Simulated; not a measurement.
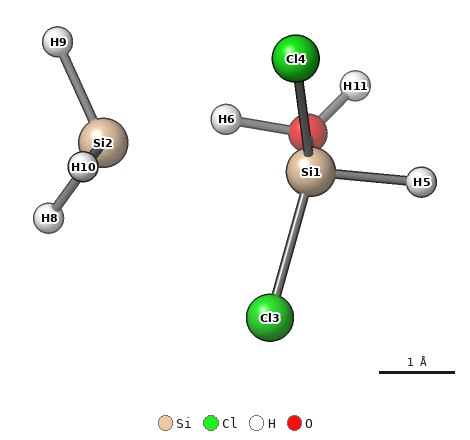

Fig. 1: The starting structure (ball-and-stick view, seen at a tilt; atoms are numbered from 1 in the order of the input). Bond lengths as drawn: Cl–Si 2.09 Å, H–O 0.98 to 1.13 Å, H–Si 1.48 to 1.50 Å and O–Si 1.84 Å.

Molecular dynamics of Si2H6Cl2O (part 1 of 2)

The run: molecular dynamics of Si2H6Cl2O. Method and program: RKS B3LYP-D4/def2-SVP.

It belongs to a series of runs on one base structure; here: dynamics from the highest image of the converged band. Figures and captions count atoms from 1; the log counts them from 0 in places.

### The input
```yaml
crystal:
  periodic: [false, false, false]
  atoms:
    - { symbol: Si, position_ang: [-0.831901, 0.908532, -0.322112] }
    - { symbol: Si, position_ang: [1.304376, -0.965682, -0.200753] }
    - { symbol: Cl, position_ang: [-1.099583, 0.198239, -2.265818] }
    - { symbol: Cl, position_ang: [0.629688, 2.358738, 0.04374] }
    - { symbol: H, position_ang: [-2.050015, 1.743979, -0.182686] }
    - { symbol: H, position_ang: [-0.285701, -0.618003, 0.943585] }
    - { symbol: O, position_ang: [-1.309678, -0.169943, 1.093255] }
    - { symbol: H, position_ang: [1.053893, -2.373278, -0.655682] }
    - { symbol: H, position_ang: [2.293476, -1.016172, 0.932016] }
    - { symbol: H, position_ang: [1.97175, -0.238113, -1.320386] }
    - { symbol: H, position_ang: [-1.676507, 0.171803, 1.934939] }
basis:
  gaussian: { orbitals: def2-SVP }
hamiltonian:
  xc: b3lyp
  dispersion: d4
md:
  timestep: 0.5
  n_steps: 137
  ensemble: nve
  temperature: 100.0
  initial_velocities: maxwell_boltzmann
  seed: 8459
```

Command:
```bash
dft run input.yaml --threads 2 --pin off --max-ram 3072MiB --backend cpu --events-out ev --progress --plain --runs-dir out
```

### The program's output
```
Engine: dft, x86_64-unknown-linux-gnu
Functional definition: B3LYP
  parameter a0 = 0.2
  parameter ax = 0.72
  parameter ac = 0.81
  exchange = (1 - a0 - ax)*slater_x + ax*b88_x + a0*exact_x
  correlation = (1 - ac)*vwn_rpa_c + ac*lyp_c
1165 factors; integrals over basis functions are off by at most 3.2e-4 eV
mean field evaluation 1: about -42929.8792 eV, gradient 4.2e1 eV
mean field evaluation 2: about -42924.5567 eV, gradient 6.9e1 eV
mean field evaluation 4: about -42933.3149 eV, gradient 2.3e0 eV
mean field evaluation 8: about -42933.3317 eV, gradient 2.5e-2 eV
mean field -42933.33169650 eV, -1577.7708385890 hartree, gradient 2.6e-5 eV, S^2 0.000000; 0 other end points of the search recorded, 0 dependent functions left out
the calculation of the forces begins
reference -42933.33197619 eV, -1577.7708488675 hartree; 38, 38 occupied and 78, 78 virtual orbitals, 1165 factors
md step     0: t =     0.00 fs  T =   100.0 K  F+E_penalty+E_count = -42933.88960200 eV  E_kin = 0.116334 eV  conserved = -42933.77326800 eV  (25 SCF iters)
these checks for a lower state are left out or cut short: starts, cluster_reference, orbital_swaps, neighbouring_geometries, increment
1165 factors; integrals over basis functions are off by at most 3.2e-4 eV
mean field evaluation 16: about -42933.3283 eV, gradient 6.0e-1 eV
mean field -42933.33035849 eV, -1577.7707894180 hartree, gradient 4.9e-5 eV, S^2 0.000000; 0 other end points of the search recorded, 0 dependent functions left out
the calculation of the forces begins
reference -42933.33063840 eV, -1577.7707997045 hartree; 38, 38 occupied and 78, 78 virtual orbitals, 1165 factors
md step     1: t =     0.50 fs  T =    98.5 K  F+E_penalty+E_count = -42933.88786287 eV  E_kin = 0.114617 eV  conserved = -42933.77324596 eV  (25 SCF iters)
[... from here on the SCF iterations and repeated set-up lines of each step are left out, up to the last step ...]
md step     2: t =     1.00 fs  T =    94.2 K  F+E_penalty+E_count = -42933.88280354 eV  E_kin = 0.109619 eV  conserved = -42933.77318485 eV  (25 SCF iters)
md step     3: t =     1.50 fs  T =    87.9 K  F+E_penalty+E_count = -42933.87538319 eV  E_kin = 0.102280 eV  conserved = -42933.77310322 eV  (25 SCF iters)
md step     4: t =     2.00 fs  T =    80.7 K  F+E_penalty+E_count = -42933.86688932 eV  E_kin = 0.093867 eV  conserved = -42933.77302204 eV  (22 SCF iters)
md step     5: t =     2.50 fs  T =    73.6 K  F+E_penalty+E_count = -42933.85860459 eV  E_kin = 0.085645 eV  conserved = -42933.77295941 eV  (23 SCF iters)
md step     6: t =     3.00 fs  T =    67.6 K  F+E_penalty+E_count = -42933.85152060 eV  E_kin = 0.078594 eV  conserved = -42933.77292690 eV  (23 SCF iters)
md step     7: t =     3.50 fs  T =    63.0 K  F+E_penalty+E_count = -42933.84616314 eV  E_kin = 0.073238 eV  conserved = -42933.77292482 eV  (23 SCF iters)
md step     8: t =     4.00 fs  T =    59.9 K  F+E_penalty+E_count = -42933.84257359 eV  E_kin = 0.069628 eV  conserved = -42933.77294598 eV  (23 SCF iters)
md step     9: t =     4.50 fs  T =    58.0 K  F+E_penalty+E_count = -42933.84043268 eV  E_kin = 0.067457 eV  conserved = -42933.77297597 eV  (23 SCF iters)
md step    10: t =     5.00 fs  T =    57.0 K  F+E_penalty+E_count = -42933.83928748 eV  E_kin = 0.066288 eV  conserved = -42933.77299940 eV  (23 SCF iters)
md step    11: t =     5.50 fs  T =    56.5 K  F+E_penalty+E_count = -42933.83878326 eV  E_kin = 0.065776 eV  conserved = -42933.77300749 eV  (22 SCF iters)
md step    12: t =     6.00 fs  T =    56.5 K  F+E_penalty+E_count = -42933.83878786 eV  E_kin = 0.065783 eV  conserved = -42933.77300515 eV  (23 SCF iters)
md step    13: t =     6.50 fs  T =    57.0 K  F+E_penalty+E_count = -42933.83932835 eV  E_kin = 0.066323 eV  conserved = -42933.77300546 eV  (23 SCF iters)
md step    14: t =     7.00 fs  T =    57.9 K  F+E_penalty+E_count = -42933.84038562 eV  E_kin = 0.067363 eV  conserved = -42933.77302225 eV  (23 SCF iters)
md step    15: t =     7.50 fs  T =    59.0 K  F+E_penalty+E_count = -42933.84168512 eV  E_kin = 0.068627 eV  conserved = -42933.77305861 eV  (23 SCF iters)
md step    16: t =     8.00 fs  T =    59.8 K  F+E_penalty+E_count = -42933.84265644 eV  E_kin = 0.069554 eV  conserved = -42933.77310236 eV  (23 SCF iters)
md step    17: t =     8.50 fs  T =    59.7 K  F+E_penalty+E_count = -42933.84262650 eV  E_kin = 0.069496 eV  conserved = -42933.77313078 eV  (22 SCF iters)
md step    18: t =     9.00 fs  T =    58.5 K  F+E_penalty+E_count = -42933.84115667 eV  E_kin = 0.068031 eV  conserved = -42933.77312571 eV  (23 SCF iters)
md step    19: t =     9.50 fs  T =    56.1 K  F+E_penalty+E_count = -42933.83832701 eV  E_kin = 0.065245 eV  conserved = -42933.77308245 eV  (23 SCF iters)
md step    20: t =    10.00 fs  T =    53.1 K  F+E_penalty+E_count = -42933.83481850 eV  E_kin = 0.061808 eV  conserved = -42933.77301028 eV  (23 SCF iters)
md step    21: t =    10.50 fs  T =    50.6 K  F+E_penalty+E_count = -42933.83176286 eV  E_kin = 0.058833 eV  conserved = -42933.77292980 eV  (26 SCF iters)
md step    22: t =    11.00 fs  T =    49.5 K  F+E_penalty+E_count = -42933.83042751 eV  E_kin = 0.057564 eV  conserved = -42933.77286333 eV  (23 SCF iters)
md step    23: t =    11.50 fs  T =    50.7 K  F+E_penalty+E_count = -42933.83186464 eV  E_kin = 0.059036 eV  conserved = -42933.77282838 eV  (24 SCF iters)
md step    24: t =    12.00 fs  T =    54.8 K  F+E_penalty+E_count = -42933.83663300 eV  E_kin = 0.063800 eV  conserved = -42933.77283343 eV  (24 SCF iters)
md step    25: t =    12.50 fs  T =    61.7 K  F+E_penalty+E_count = -42933.84466320 eV  E_kin = 0.071787 eV  conserved = -42933.77287652 eV  (25 SCF iters)
md step    26: t =    13.00 fs  T =    70.8 K  F+E_penalty+E_count = -42933.85529051 eV  E_kin = 0.082344 eV  conserved = -42933.77294667 eV  (25 SCF iters)
md step    27: t =    13.50 fs  T =    81.2 K  F+E_penalty+E_count = -42933.86743397 eV  E_kin = 0.094407 eV  conserved = -42933.77302736 eV  (25 SCF iters)
md step    28: t =    14.00 fs  T =    91.8 K  F+E_penalty+E_count = -42933.87986017 eV  E_kin = 0.106758 eV  conserved = -42933.77310258 eV  (25 SCF iters)
md step    29: t =    14.50 fs  T =   101.7 K  F+E_penalty+E_count = -42933.89143776 eV  E_kin = 0.118273 eV  conserved = -42933.77316447 eV  (25 SCF iters)
md step    30: t =    15.00 fs  T =   110.1 K  F+E_penalty+E_count = -42933.90127964 eV  E_kin = 0.128066 eV  conserved = -42933.77321382 eV  (25 SCF iters)
md step    31: t =    15.50 fs  T =   116.5 K  F+E_penalty+E_count = -42933.90873716 eV  E_kin = 0.135480 eV  conserved = -42933.77325710 eV  (25 SCF iters)
md step    32: t =    16.00 fs  T =   120.4 K  F+E_penalty+E_count = -42933.91331131 eV  E_kin = 0.140016 eV  conserved = -42933.77329519 eV  (25 SCF iters)
md step    33: t =    16.50 fs  T =   121.5 K  F+E_penalty+E_count = -42933.91465480 eV  E_kin = 0.141345 eV  conserved = -42933.77330979 eV  (25 SCF iters)
md step    34: t =    17.00 fs  T =   120.0 K  F+E_penalty+E_count = -42933.91282814 eV  E_kin = 0.139559 eV  conserved = -42933.77326883 eV  (25 SCF iters)
md step    35: t =    17.50 fs  T =   116.6 K  F+E_penalty+E_count = -42933.90873992 eV  E_kin = 0.135588 eV  conserved = -42933.77315211 eV  (25 SCF iters)
md step    36: t =    18.00 fs  T =   113.0 K  F+E_penalty+E_count = -42933.90439642 eV  E_kin = 0.131416 eV  conserved = -42933.77298087 eV  (24 SCF iters)
md step    37: t =    18.50 fs  T =   111.5 K  F+E_penalty+E_count = -42933.90251530 eV  E_kin = 0.129686 eV  conserved = -42933.77282976 eV  (25 SCF iters)
md step    38: t =    19.00 fs  T =   114.0 K  F+E_penalty+E_count = -42933.90541870 eV  E_kin = 0.132636 eV  conserved = -42933.77278247 eV  (24 SCF iters)
md step    39: t =    19.50 fs  T =   121.2 K  F+E_penalty+E_count = -42933.91381853 eV  E_kin = 0.140948 eV  conserved = -42933.77287095 eV  (25 SCF iters)
md step    40: t =    20.00 fs  T =   131.8 K  F+E_penalty+E_count = -42933.92637036 eV  E_kin = 0.153322 eV  conserved = -42933.77304815 eV  (25 SCF iters)
md step    41: t =    20.50 fs  T =   143.7 K  F+E_penalty+E_count = -42933.94037194 eV  E_kin = 0.167148 eV  conserved = -42933.77322366 eV  (25 SCF iters)
md step    42: t =    21.00 fs  T =   154.5 K  F+E_penalty+E_count = -42933.95311082 eV  E_kin = 0.179788 eV  conserved = -42933.77332248 eV  (25 SCF iters)
md step    43: t =    21.50 fs  T =   163.1 K  F+E_penalty+E_count = -42933.96300443 eV  E_kin = 0.189683 eV  conserved = -42933.77332148 eV  (25 SCF iters)
md step    44: t =    22.00 fs  T =   169.1 K  F+E_penalty+E_count = -42933.97000962 eV  E_kin = 0.196771 eV  conserved = -42933.77323912 eV  (24 SCF iters)
md step    45: t =    22.50 fs  T =   173.9 K  F+E_penalty+E_count = -42933.97537399 eV  E_kin = 0.202261 eV  conserved = -42933.77311267 eV  (25 SCF iters)
md step    46: t =    23.00 fs  T =   178.9 K  F+E_penalty+E_count = -42933.98106903 eV  E_kin = 0.208090 eV  conserved = -42933.77297932 eV  (24 SCF iters)
md step    47: t =    23.50 fs  T =   186.0 K  F+E_penalty+E_count = -42933.98919623 eV  E_kin = 0.216325 eV  conserved = -42933.77287086 eV  (25 SCF iters)
md step    48: t =    24.00 fs  T =   196.5 K  F+E_penalty+E_count = -42934.00146696 eV  E_kin = 0.228653 eV  conserved = -42933.77281444 eV  (25 SCF iters)
md step    49: t =    24.50 fs  T =   211.4 K  F+E_penalty+E_count = -42934.01874702 eV  E_kin = 0.245911 eV  conserved = -42933.77283629 eV  (25 SCF iters)
md step    50: t =    25.00 fs  T =   230.1 K  F+E_penalty+E_count = -42934.04066333 eV  E_kin = 0.267712 eV  conserved = -42933.77295133 eV  (25 SCF iters)
md step    51: t =    25.50 fs  T =   251.2 K  F+E_penalty+E_count = -42934.06541756 eV  E_kin = 0.292272 eV  conserved = -42933.77314591 eV  (25 SCF iters)
md step    52: t =    26.00 fs  T =   272.2 K  F+E_penalty+E_count = -42934.09006624 eV  E_kin = 0.316706 eV  conserved = -42933.77336038 eV  (25 SCF iters)
md step    53: t =    26.50 fs  T =   290.5 K  F+E_penalty+E_count = -42934.11149558 eV  E_kin = 0.338003 eV  conserved = -42933.77349209 eV  (24 SCF iters, 3 dispersion substeps)
md step    54: t =    27.00 fs  T =   304.8 K  F+E_penalty+E_count = -42934.12798897 eV  E_kin = 0.354548 eV  conserved = -42933.77344065 eV  (24 SCF iters, 3 dispersion substeps)
md step    55: t =    27.50 fs  T =   315.9 K  F+E_penalty+E_count = -42934.14067570 eV  E_kin = 0.367488 eV  conserved = -42933.77318763 eV  (24 SCF iters, 3 dispersion substeps)
md step    56: t =    28.00 fs  T =   327.4 K  F+E_penalty+E_count = -42934.15367843 eV  E_kin = 0.380823 eV  conserved = -42933.77285573 eV  (24 SCF iters, 3 dispersion substeps)
md step    57: t =    28.50 fs  T =   343.4 K  F+E_penalty+E_count = -42934.17216741 eV  E_kin = 0.399505 eV  conserved = -42933.77266244 eV  (24 SCF iters, 3 dispersion substeps)
md step    58: t =    29.00 fs  T =   366.5 K  F+E_penalty+E_count = -42934.19911024 eV  E_kin = 0.426353 eV  conserved = -42933.77275745 eV  (24 SCF iters, 3 dispersion substeps)
md step    59: t =    29.50 fs  T =   395.4 K  F+E_penalty+E_count = -42934.23307488 eV  E_kin = 0.459982 eV  conserved = -42933.77309277 eV  (23 SCF iters, 3 dispersion substeps)
md step    60: t =    30.00 fs  T =   425.9 K  F+E_penalty+E_count = -42934.26894279 eV  E_kin = 0.495478 eV  conserved = -42933.77346443 eV  (24 SCF iters, 3 dispersion substeps)
md step    61: t =    30.50 fs  T =   453.2 K  F+E_penalty+E_count = -42934.30093732 eV  E_kin = 0.527260 eV  conserved = -42933.77367702 eV  (24 SCF iters, 3 dispersion substeps)
md step    62: t =    31.00 fs  T =   474.5 K  F+E_penalty+E_count = -42934.32561365 eV  E_kin = 0.551955 eV  conserved = -42933.77365849 eV  (23 SCF iters, 3 dispersion substeps)
md step    63: t =    31.50 fs  T =   489.6 K  F+E_penalty+E_count = -42934.34307073 eV  E_kin = 0.569615 eV  conserved = -42933.77345562 eV  (24 SCF iters, 3 dispersion substeps)
md step    64: t =    32.00 fs  T =   501.3 K  F+E_penalty+E_count = -42934.35634225 eV  E_kin = 0.583174 eV  conserved = -42933.77316835 eV  (24 SCF iters, 3 dispersion substeps)
md step    65: t =    32.50 fs  T =   513.2 K  F+E_penalty+E_count = -42934.36987923 eV  E_kin = 0.596983 eV  conserved = -42933.77289641 eV  (23 SCF iters, 3 dispersion substeps)
md step    66: t =    33.00 fs  T =   528.8 K  F+E_penalty+E_count = -42934.38794712 eV  E_kin = 0.615227 eV  conserved = -42933.77272001 eV  (23 SCF iters, 3 dispersion substeps)
md step    67: t =    33.50 fs  T =   550.7 K  F+E_penalty+E_count = -42934.41331690 eV  E_kin = 0.640624 eV  conserved = -42933.77269280 eV  (23 SCF iters, 3 dispersion substeps)
md step    68: t =    34.00 fs  T =   579.0 K  F+E_penalty+E_count = -42934.44639607 eV  E_kin = 0.673562 eV  conserved = -42933.77283404 eV  (25 SCF iters, 3 dispersion substeps)
md step    69: t =    34.50 fs  T =   611.9 K  F+E_penalty+E_count = -42934.48495153 eV  E_kin = 0.711839 eV  conserved = -42933.77311266 eV  (24 SCF iters, 3 dispersion substeps)
md step    70: t =    35.00 fs  T =   645.8 K  F+E_penalty+E_count = -42934.52466036 eV  E_kin = 0.751228 eV  conserved = -42933.77343281 eV  (24 SCF iters, 3 dispersion substeps)
md step    71: t =    35.50 fs  T =   676.5 K  F+E_penalty+E_count = -42934.56065142 eV  E_kin = 0.787004 eV  conserved = -42933.77364727 eV  (25 SCF iters, 3 dispersion substeps)
md step    72: t =    36.00 fs  T =   701.6 K  F+E_penalty+E_count = -42934.58977721 eV  E_kin = 0.816158 eV  conserved = -42933.77361953 eV  (24 SCF iters, 3 dispersion substeps)
md step    73: t =    36.50 fs  T =   721.4 K  F+E_penalty+E_count = -42934.61261312 eV  E_kin = 0.839282 eV  conserved = -42933.77333092 eV  (24 SCF iters, 3 dispersion substeps)
md step    74: t =    37.00 fs  T =   739.8 K  F+E_penalty+E_count = -42934.63359923 eV  E_kin = 0.860645 eV  conserved = -42933.77295452 eV  (25 SCF iters, 3 dispersion substeps)
md step    75: t =    37.50 fs  T =   761.3 K  F+E_penalty+E_count = -42934.65837078 eV  E_kin = 0.885595 eV  conserved = -42933.77277543 eV  (23 SCF iters, 3 dispersion substeps)
md step    76: t =    38.00 fs  T =   787.9 K  F+E_penalty+E_count = -42934.68958925 eV  E_kin = 0.916634 eV  conserved = -42933.77295562 eV  (23 SCF iters, 3 dispersion substeps)
md step    77: t =    38.50 fs  T =   817.7 K  F+E_penalty+E_count = -42934.72460458 eV  E_kin = 0.951223 eV  conserved = -42933.77338170 eV  (23 SCF iters, 3 dispersion substeps)
md step    78: t =    39.00 fs  T =   845.3 K  F+E_penalty+E_count = -42934.75709437 eV  E_kin = 0.983323 eV  conserved = -42933.77377092 eV  (24 SCF iters, 3 dispersion substeps)
md step    79: t =    39.50 fs  T =   865.9 K  F+E_penalty+E_count = -42934.78121369 eV  E_kin = 1.007309 eV  conserved = -42933.77390447 eV  (23 SCF iters, 3 dispersion substeps)
md step    80: t =    40.00 fs  T =   877.8 K  F+E_penalty+E_count = -42934.79490791 eV  E_kin = 1.021157 eV  conserved = -42933.77375138 eV  (24 SCF iters, 3 dispersion substeps)
md step    81: t =    40.50 fs  T =   882.9 K  F+E_penalty+E_count = -42934.80051908 eV  E_kin = 1.027099 eV  conserved = -42933.77341985 eV  (23 SCF iters, 3 dispersion substeps)
md step    82: t =    41.00 fs  T =   885.5 K  F+E_penalty+E_count = -42934.80322206 eV  E_kin = 1.030164 eV  conserved = -42933.77305827 eV  (24 SCF iters, 3 dispersion substeps)
md step    83: t =    41.50 fs  T =   890.5 K  F+E_penalty+E_count = -42934.80873744 eV  E_kin = 1.035949 eV  conserved = -42933.77278829 eV  (24 SCF iters, 3 dispersion substeps)
md step    84: t =    42.00 fs  T =   901.4 K  F+E_penalty+E_count = -42934.82137678 eV  E_kin = 1.048693 eV  conserved = -42933.77268404 eV  (23 SCF iters, 3 dispersion substeps)
md step    85: t =    42.50 fs  T =   919.8 K  F+E_penalty+E_count = -42934.84281740 eV  E_kin = 1.070045 eV  conserved = -42933.77277288 eV  (25 SCF iters, 3 dispersion substeps)
md step    86: t =    43.00 fs  T =   944.4 K  F+E_penalty+E_count = -42934.87166081 eV  E_kin = 1.098627 eV  conserved = -42933.77303429 eV  (23 SCF iters, 3 dispersion substeps)
md step    87: t =    43.50 fs  T =   971.7 K  F+E_penalty+E_count = -42934.90379287 eV  E_kin = 1.130397 eV  conserved = -42933.77339631 eV  (23 SCF iters, 3 dispersion substeps)
md step    88: t =    44.00 fs  T =   997.0 K  F+E_penalty+E_count = -42934.93359627 eV  E_kin = 1.159864 eV  conserved = -42933.77373270 eV  (23 SCF iters, 3 dispersion substeps)
md step    89: t =    44.50 fs  T =  1016.1 K  F+E_penalty+E_count = -42934.95598774 eV  E_kin = 1.182101 eV  conserved = -42933.77388687 eV  (23 SCF iters, 3 dispersion substeps)
md step    90: t =    45.00 fs  T =  1027.3 K  F+E_penalty+E_count = -42934.96883438 eV  E_kin = 1.195090 eV  conserved = -42933.77374471 eV  (23 SCF iters, 3 dispersion substeps)
md step    91: t =    45.50 fs  T =  1032.6 K  F+E_penalty+E_count = -42934.97458056 eV  E_kin = 1.201236 eV  conserved = -42933.77334471 eV  (24 SCF iters, 3 dispersion substeps)
md step    92: t =    46.00 fs  T =  1037.2 K  F+E_penalty+E_count = -42934.97949147 eV  E_kin = 1.206566 eV  conserved = -42933.77292575 eV  (23 SCF iters, 3 dispersion substeps)
md step    93: t =    46.50 fs  T =  1046.3 K  F+E_penalty+E_count = -42934.98996859 eV  E_kin = 1.217175 eV  conserved = -42933.77279396 eV  (23 SCF iters, 3 dispersion substeps)
md step    94: t =    47.00 fs  T =  1061.6 K  F+E_penalty+E_count = -42935.00801293 eV  E_kin = 1.234948 eV  conserved = -42933.77306510 eV  (24 SCF iters, 3 dispersion substeps)
md step    95: t =    47.50 fs  T =  1079.6 K  F+E_penalty+E_count = -42935.02952890 eV  E_kin = 1.255974 eV  conserved = -42933.77355469 eV  (23 SCF iters, 3 dispersion substeps)
md step    96: t =    48.00 fs  T =  1094.3 K  F+E_penalty+E_count = -42935.04702847 eV  E_kin = 1.273084 eV  conserved = -42933.77394458 eV  (23 SCF iters, 3 dispersion substeps)
md step    97: t =    48.50 fs  T =  1100.6 K  F+E_penalty+E_count = -42935.05435891 eV  E_kin = 1.280322 eV  conserved = -42933.77403658 eV  (23 SCF iters, 3 dispersion substeps)
md step    98: t =    49.00 fs  T =  1096.8 K  F+E_penalty+E_count = -42935.04982527 eV  E_kin = 1.275989 eV  conserved = -42933.77383608 eV  (24 SCF iters, 3 dispersion substeps)
md step    99: t =    49.50 fs  T =  1085.5 K  F+E_penalty+E_count = -42935.03628158 eV  E_kin = 1.262802 eV  conserved = -42933.77347962 eV  (23 SCF iters, 3 dispersion substeps)
md step   100: t =    50.00 fs  T =  1071.1 K  F+E_penalty+E_count = -42935.01913490 eV  E_kin = 1.246007 eV  conserved = -42933.77312753 eV  (23 SCF iters, 3 dispersion substeps)
md step   101: t =    50.50 fs  T =  1058.1 K  F+E_penalty+E_count = -42935.00385005 eV  E_kin = 1.230948 eV  conserved = -42933.77290234 eV  (24 SCF iters, 3 dispersion substeps)
md step   102: t =    51.00 fs  T =  1049.7 K  F+E_penalty+E_count = -42934.99397219 eV  E_kin = 1.221102 eV  conserved = -42933.77286973 eV  (23 SCF iters, 3 dispersion substeps)
md step   103: t =    51.50 fs  T =  1046.1 K  F+E_penalty+E_count = -42934.99003997 eV  E_kin = 1.217003 eV  conserved = -42933.77303701 eV  (23 SCF iters, 3 dispersion substeps)
md step   104: t =    52.00 fs  T =  1045.4 K  F+E_penalty+E_count = -42934.98946117 eV  E_kin = 1.216108 eV  conserved = -42933.77335325 eV  (23 SCF iters, 3 dispersion substeps)
md step   105: t =    52.50 fs  T =  1043.3 K  F+E_penalty+E_count = -42934.98737063 eV  E_kin = 1.213667 eV  conserved = -42933.77370347 eV  (23 SCF iters, 3 dispersion substeps)
md step   106: t =    53.00 fs  T =  1035.4 K  F+E_penalty+E_count = -42934.97848057 eV  E_kin = 1.204556 eV  conserved = -42933.77392458 eV  (23 SCF iters, 3 dispersion substeps)
```

Time and hardware: the B3LYP-D4/def2-SVP dynamics run behind this (11 atoms in its input) took 5.9 min on 2 threads of Intel Xeon 6975P-C (Granite Rapids), with a peak memory of 0.32 GiB. The host was shared, so the time is rough. The program was a development build.
